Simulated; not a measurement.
## Mg₂C: single-point calculation

System: Mg₂C (I4₁/amd, 6 atoms in the cell).
Method: DFT PBE, scalar-relativistic, plane waves, PAW, spin-polarised.

The structure was made by swapping elements on the sites of another compound; it need not be a known phase. It belongs to a series of runs on one base structure; here: ThSi2 type (I4_1/amd, No. 141).

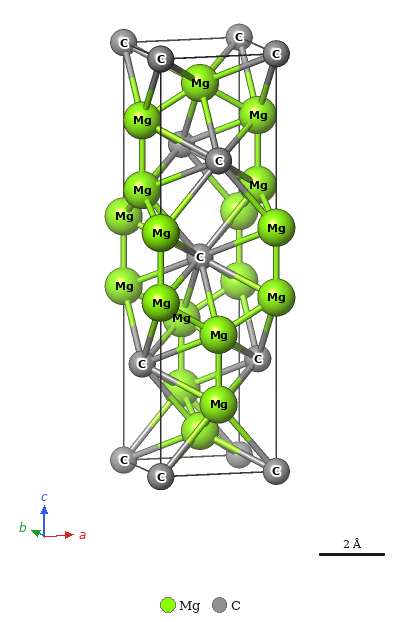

Fig. 1: The structure as given in the input (ball-and-stick view of the cell 2 times as large as that of the calculation, set on its symmetry axes, seen slightly off an axis). Near neighbours in the crystal (not all of them lie inside the picture): Mg has 6 C at 2.86 Å and 3 Mg at 2.16 to 2.17 Å; C has 12 Mg at 2.86 Å.

Input:
```yaml
crystal:
  lattice:
    - [-1.8691810886, 1.8691810886, 6.4990964366]
    - [1.8691810886, -1.8691810886, 6.4990964366]
    - [1.8691810886, 1.8691810886, -6.4990964366]
  atoms:
    - { symbol: Mg, position: [0.4165, 0.4165, 0.0] }
    - { symbol: Mg, position: [0.1665, 0.6665, 0.5] }
    - { symbol: Mg, position: [0.3335, 0.8335, 0.5] }
    - { symbol: Mg, position: [0.5835, 0.5835, 0.0] }
    - { symbol: C, position: [0.0, 0.0, 0.0], spin: 1.0 }
    - { symbol: C, position: [0.75, 0.25, 0.5], spin: 1.0 }
basis:
  ecutwfc: 420
kpoints:
  mp_grid: { grid: [6, 6, 6] }
hamiltonian:
  xc: pbe
scf:
  occupations: { method: gaussian, width: 0.1 }
  lower_state_search: "off"
output:
  forces: true
  stress: true
  eigenvalues: true
  populations: true
magnetization:
  spin_polarized: true
```

Launch command:
```bash
dft run input.yaml --threads 1 --pin off --max-ram 2560MiB --backend cpu --events-out ev --progress --plain --runs-dir out
```

Output:
```
basis.fft_grid_basis auto: the FFT boxes are laid along the combinations [[1, 0, 1], [0, 1, 1], [0, 0, 1]] of the cell's own vectors, 3.738, 3.738 and 7.016 Å long. The dense box has 25×25×48 points. Along the cell's own vectors, as sized, it would have 48×48×48, 3.69 times as many. Of the 16 symmetry operations that the crystal satisfies within crystal.symmetry.tolerance (time reversal apart; of a slab, those that keep its plane) the dense box along the cell's own vectors carries 16, and the one as laid loses 14 of those. basis.fft_grid_basis: typed keeps the cell's own vectors: state it where this run's energies or levels are differenced outside the engine with another run's, or held beside a run that keeps those vectors.
Engine: dft, aarch64-unknown-linux-gnu
Pseudopotentials: kind: paw
Pseudopotential: Mg, paw, valence charge 10, recommended cutoff 420 eV (normal), Mg.paw
Pseudopotential: C, paw, valence charge 4, recommended cutoff 420 eV (normal), C.paw
Functional definition: PBE
  parameter kappa = 0.804
  parameter beta = 0.06672455060314922
  exchange = pbe_x(kappa = kappa, mu = beta*pi^2/3)
  correlation = pbe_c(beta = beta)
Crystal: 6 atoms, lattice volume = 90.827 Å³
Basis set: ecut = 420 eV, 1785 PW (Γ), FFT grids on a1+a3, a2+a3, a3, exchange–correlation on 50×50×96 points (8 copies of the dense FFT grid, shifted against one another)
Bands: 31, of which v1, the nominal top of the filled ones, is band 24 counted from 1 (23 counted from 0)
Symmetry: 16 space group operations
Space group: I41/amd (ITA 141), of the structure as read, at distance tolerance 4.5e-5 Å
Magnetic group: BNS 141.551 (UNI 1211), of the structure as read, at distance tolerance 4.5e-5 Å
k-points: 30 of 216
Non-local potential: Mg, projectors of the file, l = 0: 3, l = 1: 2, l = 2: 1
Non-local potential: C, projectors of the file, l = 0: 2, l = 1: 2, l = 2: 1
PAW form: soft (Blöchl's): semilocal exchange-correlation on the pseudo side does not see the compensation charge
PAW one-centre angular grid: Mg, 110 points (default); XC on 64 Gauss nodes
PAW one-centre angular grid: C, 110 points (default); XC on 64 Gauss nodes
Initial density: superposition of atomic densities (chi_scale 0.1, normalization cell, long waves kept (reshape's long-wave potential 0.00 eV rms))
Starting moments: Σ|m| = 2 μB on 2 of 6 sites
Initial wavefunctions: pseudopotential atomic-orbital guess
Functional: x = pbe(κ = 0.804, μ = 0.2195149727645171), c = pbe(β = 0.06672455060314922)
iter 1 solved again at ethr=7.53e-4 eV; its pass at ethr=3.10e-3 eV (dr2=3.61e-1 eV) is discarded
SCF iter   1: F=—  HF=-8181.593303 eV  |F-HF|=—  |Δ(HF+E_count)|=         —  Δρ=1.84e-2 (↑1.84e-2 ↓1.61e-2)  dr2=3.58e-1  dr2_m=1.54e-1  M=0.742 μB ∫|m|=1.130 μB  β_m=0.30  ethr=7.53e-4  ⟨swp⟩=1.0  Hψ=10542  notcnv=0
preconditioner: auto → Kerker (q_TF=auto, 2.453 Å⁻¹)  [metal: Δε(μ)=0.019 eV  Ē_g=7.336 eV  σ=0.100 eV  W_gap=0.11  n_scr=24 (ndim 8)  ℏωp=15.6 eV  f_vac=0.000  D(μ)=1.84/eV (n_scr^D=10)]
spin=Collinear: Kerker preconditioning applied to the charge; magnetization (m = ρ↑ − ρ↓) channel mixes plain (no charge-response kernel on spin).
SCF iter   2: F=—  HF=-8181.673900 eV  |F-HF|=—  |Δ(HF+E_count)|=   8.06e-2  Δρ=1.43e-2 (↑1.43e-2 ↓1.34e-2)  dr2=2.69e-1  dr2_m=9.92e-2  M=0.650 μB ∫|m|=1.037 μB  β_m=0.30  ethr=7.46e-4  ⟨swp⟩=1.5  Hψ=2043  notcnv=0
SCF iter   3: F=—  HF=-8181.727247 eV  |F-HF|=—  |Δ(HF+E_count)|=   5.33e-2  Δρ=8.80e-3 (↑8.54e-3 ↓8.80e-3)  dr2=1.73e-2  dr2_m=5.84e-2  M=0.601 μB ∫|m|=0.949 μB  β_m=0.30  ethr=5.61e-4  ⟨swp⟩=3.0  Hψ=3561  notcnv=0
SCF iter   4: F=—  HF=-8181.750849 eV  |F-HF|=—  |Δ(HF+E_count)|=   2.36e-2  Δρ=6.96e-3 (↑6.96e-3 ↓6.93e-3)  dr2=6.02e-3  dr2_m=3.83e-2  M=0.559 μB ∫|m|=0.883 μB  β_m=0.30  ethr=3.61e-5  ⟨swp⟩=2.3  Hψ=3176  notcnv=0
SCF iter   5: F=—  HF=-8181.768428 eV  |F-HF|=—  |Δ(HF+E_count)|=   1.76e-2  Δρ=5.83e-3 (↑5.83e-3 ↓5.32e-3)  dr2=1.26e-3  dr2_m=2.56e-2  M=0.526 μB ∫|m|=0.823 μB  β_m=0.30  ethr=1.25e-5  ⟨swp⟩=2.0  Hψ=3629  notcnv=0
SCF iter   6: F=—  HF=-8181.780787 eV  |F-HF|=—  |Δ(HF+E_count)|=   1.24e-2  Δρ=4.76e-3 (↑4.60e-3 ↓4.76e-3)  dr2=1.32e-4  dr2_m=1.82e-2  M=0.489 μB ∫|m|=0.766 μB  β_m=0.30  ethr=2.62e-6  ⟨swp⟩=3.0  Hψ=3411  notcnv=0
SCF iter   7: F=—  HF=-8181.789443 eV  |F-HF|=—  |Δ(HF+E_count)|=   8.66e-3  Δρ=4.12e-3 (↑3.93e-3 ↓4.12e-3)  dr2=1.12e-4  dr2_m=1.35e-2  M=0.455 μB ∫|m|=0.712 μB  β_m=0.30  ethr=2.74e-7  ⟨swp⟩=2.1  Hψ=2485  notcnv=0
SCF iter   8: F=—  HF=-8181.795798 eV  |F-HF|=—  |Δ(HF+E_count)|=   6.36e-3  Δρ=3.54e-3 (↑3.54e-3 ↓3.53e-3)  dr2=3.87e-6  dr2_m=1.04e-2  M=0.421 μB ∫|m|=0.660 μB  β_m=0.30  ethr=2.33e-7  ⟨swp⟩=2.1  Hψ=2385  notcnv=0
Mixer restart at iter 8: flushing history
spin-set hold released at iteration 8 (site moments contracting): the magnetisation degrees of freedom join the quasi-Newton model from the next iteration; the mixer history was flushed
SCF iter   9: F=—  HF=-8181.800713 eV  |F-HF|=—  |Δ(HF+E_count)|=   4.91e-3  Δρ=3.18e-3 (↑3.18e-3 ↓3.16e-3)  dr2=4.55e-6  dr2_m=8.35e-3  M=0.388 μB ∫|m|=0.610 μB  β_m=0.25  ethr=8.07e-9  ⟨swp⟩=3.1  Hψ=2977  notcnv=0
SCF iter  10: F=—  HF=-8181.813549 eV  |F-HF|=—  |Δ(HF+E_count)|=   1.28e-2  Δρ=2.20e-3 (↑2.20e-3 ↓2.13e-3)  dr2=1.14e-5  dr2_m=3.89e-3  M=0.265 μB ∫|m|=0.425 μB  β_m=0.46  ethr=8.07e-9  ⟨swp⟩=4.2  Hψ=4150  notcnv=0
SCF iter  11: F=—  HF=-8181.824315 eV  |F-HF|=—  |Δ(HF+E_count)|=   1.08e-2  Δρ=6.40e-4 (↑5.97e-4 ↓6.40e-4)  dr2=2.50e-5  dr2_m=3.11e-4  M=0.066 μB ∫|m|=0.126 μB  β_m=0.79  ethr=8.07e-9  ⟨swp⟩=4.4  Hψ=4538  notcnv=0  defer=2
SCF iter  12: F=—  HF=-8181.825364 eV  |F-HF|=—  |Δ(HF+E_count)|=   1.05e-3  Δρ=2.57e-4 (↑2.57e-4 ↓1.86e-4)  dr2=4.48e-6  dr2_m=4.00e-5  M=0.007 μB ∫|m|=0.022 μB  β_m=0.90  ethr=8.07e-9  ⟨swp⟩=3.5  Hψ=4030  notcnv=0  defer=5
SCF iter  13: F=—  HF=-8181.825491 eV  |F-HF|=—  |Δ(HF+E_count)|=   1.27e-4  Δρ=1.08e-4 (↑1.08e-4 ↓1.04e-4)  dr2=1.58e-6  dr2_m=9.08e-6  M=0.008 μB ∫|m|=0.015 μB  β_m=0.95  ethr=8.07e-9  ⟨swp⟩=2.9  Hψ=3184  notcnv=0  defer=7
SCF iter  14: F=—  HF=-8181.825517 eV  |F-HF|=—  |Δ(HF+E_count)|=   2.55e-5  Δρ=7.24e-5 (↑7.24e-5 ↓4.84e-5)  dr2=5.39e-7  dr2_m=3.00e-6  M=0.002 μB ∫|m|=0.005 μB  β_m=0.97  ethr=3.29e-9  ⟨swp⟩=3.1  Hψ=3145  notcnv=0  defer=12
SCF iter  15: F=—  HF=-8181.825525 eV  |F-HF|=—  |Δ(HF+E_count)|=   8.14e-6  Δρ=2.48e-5 (↑2.48e-5 ↓1.63e-5)  dr2=1.10e-7  dr2_m=3.35e-7  M=-0.001 μB ∫|m|=0.002 μB  β_m=0.99  ethr=1.12e-9  ⟨swp⟩=3.2  Hψ=2947  notcnv=0  defer=12
iter 16 did not close the SCF: its close was put off for a magnetic moment that had not settled (scf_convergence_deferred on its scf_iter line)
SCF iter  16: F=-8181.825526 eV  HF=-8181.825526 eV  |F-HF|=2.69e-8  |Δ(HF+E_count)|=   1.05e-6  Δρ=3.06e-6 (↑3.06e-6 ↓2.79e-6)  dr2=3.45e-8  dr2_m=2.16e-9  M=0.000 μB ∫|m|=0.000 μB  β_m=0.90  ethr=2.08e-10  ⟨swp⟩=8.7  Hψ=7861  notcnv=0
iter 17 did not close the SCF: its close was put off for a magnetic moment that had not settled (scf_convergence_deferred on its scf_iter line)
SCF iter  17: F=-8181.825526 eV  HF=-8181.825526 eV  |F-HF|=4.38e-10  |Δ(HF+E_count)|=  6.81e-10  Δρ=6.97e-7 (↑6.97e-7 ↓6.11e-7)  dr2=6.42e-10  dr2_m=2.39e-10  M=0.000 μB ∫|m|=0.000 μB  β_m=0.95  ethr=7.18e-11  ⟨swp⟩=1.5  Hψ=5583  notcnv=0
SCF iter  18: F=-8181.825526 eV  HF=-8181.825526 eV  |F-HF|=6.28e-11  |Δ(HF+E_count)|=   1.10e-9  Δρ=2.84e-7 (↑2.84e-7 ↓2.28e-7)  dr2=1.75e-10  dr2_m=1.93e-11  M=-0.000 μB ∫|m|=0.000 μB  ethr=1.34e-12  ⟨swp⟩=1.0  Hψ=5590  notcnv=0
WARN: the starting moments were not kept: the SCF closed with an absolute magnetisation of 1.3e-5 μB, where they sum to 2 μB in size (2 sites). That is at most 0.1 of that sum. Measured as dr2_m measures the in/out step, that magnetisation stands 3.2e-11 eV from none, at or under the dr2_threshold of 1.0e-7 eV: it is no larger than a step whose dr2_m would equal this threshold. The system may hold no moment; this SCF shows only that its start led to no more than that. To try another start: raise the starting moments (crystal.atoms[].spin, magnetization.per_species, magnetization.initial_magnetization, or on a non-collinear deck that types none of these the spinor_matrix: blocks that start its atoms; where the total moment is fixed, keep their sum and leave initial_magnetization as it is; typed ones take the place of any that the run laid by itself, positive ones on a crystal's lanthanoids without a Hubbard term where scf.initial_density.shell_occupations: [] is typed) or, if the notice of its spin-set hold's release reads "site moments contracting" or "site moments show no strong build", lengthen the hold (scf.mixing.spin_hold: { on: { confirm: 4 } }). Each may lead to a state that holds a moment. A second SCF, from the converged charge density, with the starting moments and any scf.initial_density.shell_occupations laid on it anew, would have followed, and was not run: the deck does not ask for one (magnetization.retry_lost_moments is false, the default). To let it run, set magnetization.retry_lost_moments: true and run the deck again, where that key's refused combinations let it; where memory then withholds it, that run's warning says so.
SCF 1 converged in 18 iterations: F = -8181.825526 eV  dr2 = 1.75e-10
  greatest PAW one-centre occupation: 1.000 electrons in one spin orbital (limit 2), on the Mg atom at site 3 (counted from 0), in its partial waves of l = 0
```

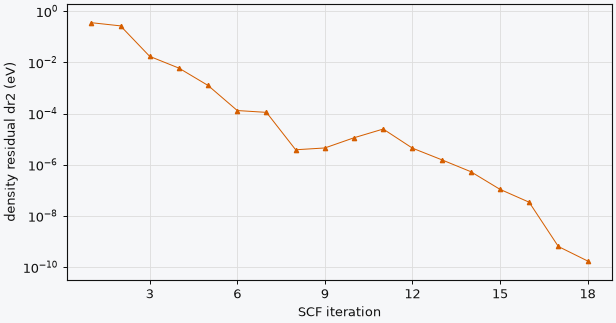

Fig. 2: Convergence of the self-consistent field: density residual dr2 against the SCF iteration. The residual falls unevenly and jumps up by a factor of two or more 2 times on the way down.

```
SCF converged after 18 iterations
Magnetization: -0.0000 μB (24.0000 up, 24.0000 down)
Absolute magnetization: 0.0000 μB (∫|ρ↑−ρ↓|, with the PAW one-centre terms)
Spin contamination: 0.0000 ħ² per cell (⟨S²⟩ above its minimum at these occupations)
Per-site moments (μB) at R_I (Å): [(1.7127318118218077e-7, 0.8902506233266216), (1.712731810384627e-7, 0.8902506233266216), (1.712731810165109e-7, 0.8902506233266216), (1.7127318118033654e-7, 0.8902506233266216), (-5.015904083250699e-6, 1.1787441791773299), (-5.0159040835015665e-6, 1.1787441791773297)]
Free energy (F): -8181.825526 eV
Harris-Foulkes:  -8181.825526 eV  (|F-HF|=6.28e-11)
Internal energy: -8181.814041 eV  (E = F + TS)
E sigma→0 (E₀):  -8181.819783 eV
Entropy (-TS):   -0.011485 eV (-1.914 meV/atom)
Fermi energy:    7.257534 eV
--- Per-component energies (eV) ---
  E_band       = -1390.893670
  E_kinetic    = 459.794695
  E_local      = -6675.865432  (includes V_loc(G=0)·N_el)
  E_nonlocal   = 440.776265
  E_hartree    = 2382.212436
  E_xc         = -207.453813
  E_vxc        = -262.707836  (∫ρ·V_xc dr)
  E_paw        = -1363.205567  (= ΣΔE_a)
  E_vpaw       = -117.315961  (= ΣTr[D̂ρ^β])
  E_aug_tail   = 0.000014  (compensation charges beyond the density's cutoff)
  E_ewald      = -3218.072638
  E_smearing   = -0.011485  (= −TS)
  E_closure    = -0.000000  (closes the sum)
  Σ components = -8181.825526   (vs F -8181.825526, Δ=0.00e0)
--- Forces (eV/Å), atoms counted from 1 ---
  atom   1  Mg     0.00000000     0.00000000     0.02989284
  atom   2  Mg     0.00000000    -0.00000000     0.02989284
  atom   3  Mg    -0.00000000     0.00000000    -0.02989284
  atom   4  Mg    -0.00000000    -0.00000000    -0.02989284
  atom   5  C     -0.00000000     0.00000000     0.00000000
  atom   6  C      0.00000000    -0.00000000    -0.00000000
  max |Σ_I F_I| component: 2.60e-17 eV/Å
--- Stress (GPa, compression-positive) ---
       -0.222425      -0.000000      -0.000000
       -0.000000      -0.222425      -0.000000
       -0.000000      -0.000000      30.851780
  P = ⅓ Tr σ = 10.1356 GPa (101.356 kbar)
--- Band table (eV; the first three rows and the last of 60) ---
  k-point 0 ↑: bands = ["-70.0522", "-69.9956", "-69.9317", "-69.8750", "-37.0487", "-37.0487", "-37.0104", "-36.9073", "-36.6856", "-36.6192", "-36.6192", "-36.5756", "-36.5480", "-36.5480", "-36.5268", "-36.5268", "-3.3349", "-1.8877", "2.1787", "5.4748", "6.5707", "6.5707", "6.5735", "6.5735", "7.1597", "7.4747", "9.8069", "11.7485", "12.1747", "12.5552", "12.5552"]
  k-point 1 ↑: bands = ["-70.0441", "-69.9875", "-69.9398", "-69.8831", "-37.0625", "-37.0319", "-37.0193", "-36.8677", "-36.7296", "-36.6167", "-36.6109", "-36.5674", "-36.5630", "-36.5333", "-36.5328", "-36.5325", "-2.9159", "-1.6447", "2.7107", "3.8812", "4.9873", "5.3980", "5.5071", "7.5633", "8.5830", "9.6113", "10.0018", "10.4627", "11.8742", "12.3090", "12.3551"]
  k-point 2 ↑: bands = ["-70.0221", "-69.9654", "-69.9618", "-69.9051", "-37.0734", "-37.0413", "-36.9828", "-36.8159", "-36.7863", "-36.6316", "-36.5947", "-36.5837", "-36.5551", "-36.5490", "-36.5410", "-36.5196", "-1.9022", "-1.1953", "2.9067", "4.0915", "4.1917", "4.3158", "4.3714", "6.9191", "7.3751", "8.6162", "9.3939", "11.1635", "11.2986", "11.3716", "11.3984"]
  k-point 29 ↓: bands = ["-70.0302", "-70.0302", "-69.8971", "-69.8971", "-37.0489", "-37.0489", "-36.9672", "-36.9672", "-36.6222", "-36.6222", "-36.6118", "-36.6118", "-36.5653", "-36.5653", "-36.5167", "-36.5167", "-2.7504", "-2.7504", "3.8414", "3.8414", "6.1320", "6.1320", "7.1637", "7.1637", "7.3714", "7.3714", "10.9714", "10.9714", "11.8184", "11.8184", "11.9294"]
--- Löwdin populations: 6 sites ---
  site symbol       q [e]    m [muB]
     0     Mg      8.9320     0.0000
     1     Mg      8.9320     0.0000
     2     Mg      8.9320     0.0000
     3     Mg      8.9320     0.0000
     4      C      5.6414    -0.0000
     5      C      5.6414    -0.0000
  spilling = 0.020607 (of n_electrons = 48.000000)
```

File populations.tsv:
```
# site	symbol	l	j	q_up	q_dn
# orbitals = lowdin
# n_electrons = 48.000000
# spilling = 0.020607
0	Mg	0_2S	-	0.995938	0.995938
0	Mg	0_3S	-	0.470431	0.470430
0	Mg	1_2P	-	2.999646	2.999646
1	Mg	0_2S	-	0.995938	0.995938
1	Mg	0_3S	-	0.470431	0.470430
1	Mg	1_2P	-	2.999646	2.999646
2	Mg	0_2S	-	0.995938	0.995938
2	Mg	0_3S	-	0.470431	0.470430
2	Mg	1_2P	-	2.999646	2.999646
3	Mg	0_2S	-	0.995938	0.995938
3	Mg	0_3S	-	0.470431	0.470430
3	Mg	1_2P	-	2.999646	2.999646
4	C	0_2S	-	0.936909	0.936910
4	C	1_2P	-	1.883773	1.883779
5	C	0_2S	-	0.936909	0.936910
5	C	1_2P	-	1.883773	1.883779
```

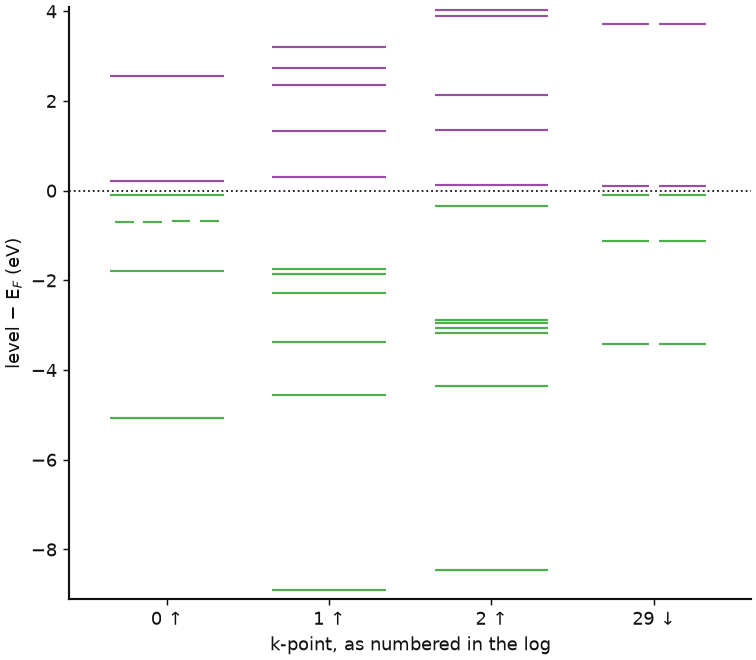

Fig. 3: Kohn–Sham levels near the Fermi level (dotted) at the few k-points that the log prints; levels within 0.02 eV of each other stand side by side. The system is metallic on the full mesh.

Summary:

- outcome: converged
- space group (tolerance 0.01 Å): I4₁/amd (141)
- electrons treated: 48
- free energy: −8181.8255 eV
- Fermi energy: 7.258 eV
- gap on the k-point mesh: none (metallic)
- net moment of the cell: 0.00 μB
- integrated absolute moment: 0.00 μB
- pressure: 10.14 GPa
- largest force (length of the vector): 0.030 eV/Å
- hardware: 1 thread of Arm Neoverse V1, 24 GiB of memory available, shared host
- wall time: 22 s
- peak memory: 0.39 GiB

The program warns: some starting moments were not kept.
